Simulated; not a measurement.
Input of the run:

```
crystal:
  lattice:
    - [3.85399482, 0.0, 0.0]
    - [0.0, 3.85399482, 0.0]
    - [0.0, 0.0, 3.85399482]
  atoms:
    - { symbol: Se, position: [0.0, 0.0, 0.0] }
    - { symbol: Cr, position: [0.5, 0.5, 0.5] }
    - { symbol: O, position: [0.5, 0.5, 0.0] }
    - { symbol: O, position: [0.0, 0.5, 0.5] }
    - { symbol: O, position: [0.5, 0.0, 0.5] }
  symmetry: { tolerance: 0.0003 }
kpoints:
  mp_grid: { grid: [9, 9, 9], shift: [0, 0, 0] }
  band_path:
    path:
      - [0.0, 0.0, 0.0]
      - [0.0, 0.5, 0.0]
      - [0.5, 0.5, 0.0]
      - [0.0, 0.0, 0.0]
      - [0.5, 0.5, 0.5]
      - [0.0, 0.5, 0.0]
      - [0.5, 0.5, 0.5]
      - [0.5, 0.5, 0.0]
    npoints: 8
magnetization:
  spin_polarized: false
scf:
  occupations: { method: fermi_dirac, width: 0.0203 }
  lower_state_search: "off"
  max_iter: 200
hamiltonian:
  pseudopotentials: { kind: paw }
  xc: r2scan
basis:
  ecutwfc: 500
  fft_grid_basis: typed
output:
  forces: true
  stress: true
  eigenvalues: true
  bader: true
  populations: true
  elf: true
  write_potential: true
  volumetric_format: npy
  dos:
    e_range: [-12, 8]
    de: 0.05
    projected: { site_lists: { Cr: [Cr], O: [O], Se: [Se] } }
checkpoint:
  read: saved_state
```

What will the band structure and density of states look like? The path is Γ–X–M–Γ–R–X–R–M.

A metal: bands cross the Fermi level along this path. The density of states at the Fermi level is about 6.2 per eV and cell (mean within 0.25 eV), or 1.2 per atom. By projected weight, the states within 0.3 eV of the Fermi level are Cr (50 %) and Se (40 %). The tallest peak in the window is at 0.1 eV; by projected weight it is Cr (50 %), Se (35 %) and O (15 %).

The run has no spin polarisation, so a magnetic state may lie lower. The structure was built from a prototype or by substitution, so it need not be a known phase. The cell is at −16 GPa in this functional.

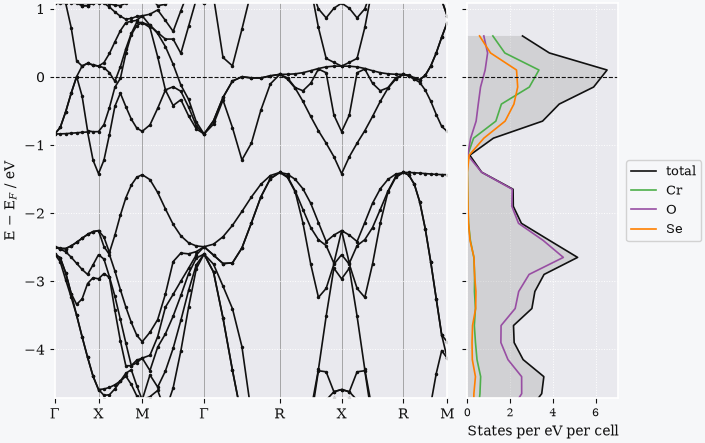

Band structure and density of states. Energies are counted from the Fermi level. The path runs straight from each named point to the next. The partial curves are projected on Löwdin-orthogonalised atomic shells.

Simulated data, not a measurement (program: the program).

Cost: the run behind this (5 atoms in its input) needed 50 s of wall time on one thread (processor not recorded). The program was a development build.
